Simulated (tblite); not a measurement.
C2H7InN: property calculation

C2H7InN, multiplicity 2, SMILES [CH2][In]([CH3])[NH2], computed with IPEA1-xTB, R-SCC (tblite 0.8.0).

The atoms were displaced at random from an optimised geometry.

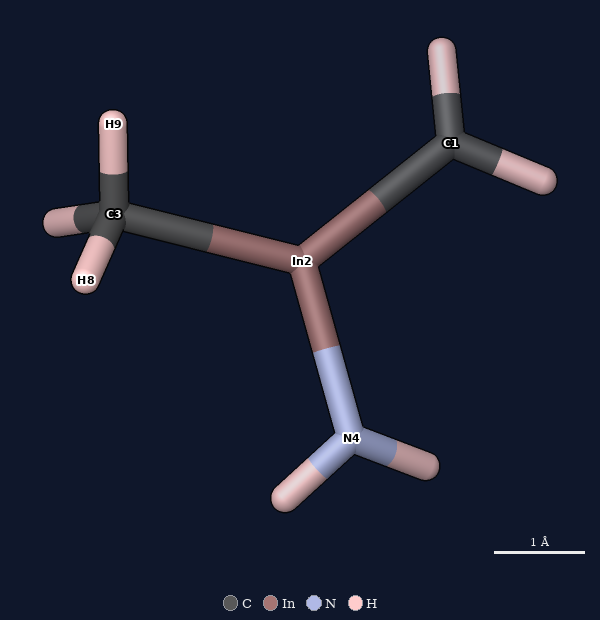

*The input geometry (stick view, seen at a tilt; atoms are numbered from 1 in the order of the input). Sticks mark near contacts.*

**Input file (job.py)**
```python
# IPEA1-xTB solvation energies
import json
import numpy as np
from tblite.interface import Calculator

symbols = ["C", "In", "C", "N", "H", "H", "H", "H", "H", "H", "H"]
numbers = np.array([6, 49, 6, 7, 1, 1, 1, 1, 1, 1, 1])
positions = np.array([
    [-1.188665, 1.958077, -0.256355],
    [-0.032319, 0.117568, -0.095565],
    [0.407318, -1.101881, 1.706488],
    [0.888900, -0.412970, -1.845026],
    [-1.199622, 2.516197, -1.221023],
    [-1.872289, 2.304994, 0.472275],
    [-0.271513, -1.935079, 1.762653],
    [1.415403, -1.494107, 1.578347],
    [0.324221, -0.474779, 2.578235],
    [1.124771, -1.385207, -1.942408],
    [0.487581, -0.083278, -2.730190],
]) / 0.52917721  # angstrom to bohr

def energy(solvent=None):
    calculator = Calculator("IPEA1-xTB", numbers, positions, charge=0, uhf=1)
    calculator.set("verbosity", 0)
    calculator.set("accuracy", 0.01)
    if solvent:
        calculator.add("gbsa-solvation", solvent)
    return calculator.singlepoint()

result = energy()
solvents = ["benzene", "acetonitrile", "chcl3", "acetone", "water", "methanol", "dmso", "ether"]
runs = [energy(s) for s in solvents]
print(f"gas phase: E = {result.get('energy'):.8f} Eh, dipole {np.linalg.norm(result.get('dipole')) * 2.541746:.3f} D")
print("solvent          dG(solv)/kJ/mol   dipole/D")
for s, x in zip(solvents, runs):
    print(f"{s:<14} {(x.get('energy') - result.get('energy')) * 2625.4996:12.4f} {np.linalg.norm(x.get('dipole')) * 2.541746:12.3f}")
out = {k: np.asarray(result.get(k)).tolist() for k in ("energy", "gradient", "charges", "dipole", "orbital-energies", "orbital-occupations")}
out.update(symbols=symbols, positions=(positions * 0.529177210903).tolist(), state_energies=[float(x.get("energy")) for x in runs], state_dipoles=[float(np.linalg.norm(x.get("dipole"))) for x in runs])
json.dump(out, open("results.json", "w"))
```

Launch command:
```bash
python job.py
```

**Output**
```
gas phase: E = -13.84129338 Eh, dipole 1.621 D
solvent          dG(solv)/kJ/mol   dipole/D
benzene            -30.1265        1.694
acetonitrile       -33.6268        1.732
chcl3              -31.6380        1.713
acetone            -26.1007        1.704
water              -14.0601        1.671
methanol           -31.2784        1.681
dmso               -33.7238        1.733
ether              -34.0048        1.683
```

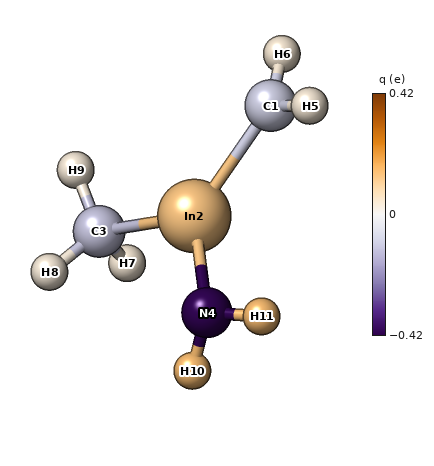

*Mulliken charges, as the colour of each atom (ball-and-stick view, seen at a tilt; atoms are numbered from 1 in the order of the input).*

By element: C −0.12 to −0.10, In +0.13, N −0.40 and H +0.03 to +0.15 e.

**Results in brief**

| quantity | value |
| --- | --- |
| outcome | converged |
| total energy | −13.841293 hartree |
| basis functions | 38 |
| largest force | 2.194 eV/Å |
| dipole moment | 1.62 D |
| hardware | 1 thread of Intel Xeon @ 2.90GHz (Ice Lake), 64 GiB of memory available, shared host |
| peak memory | 0.11 GiB |

Settings chosen away from the usual ones: accuracy.

Timing: the tblite run behind this (11 atoms in its input) took 0.18 s (wall time) on one thread of Intel Xeon Platinum 8375C (Ice Lake). The machine was shared, so the time is rough.
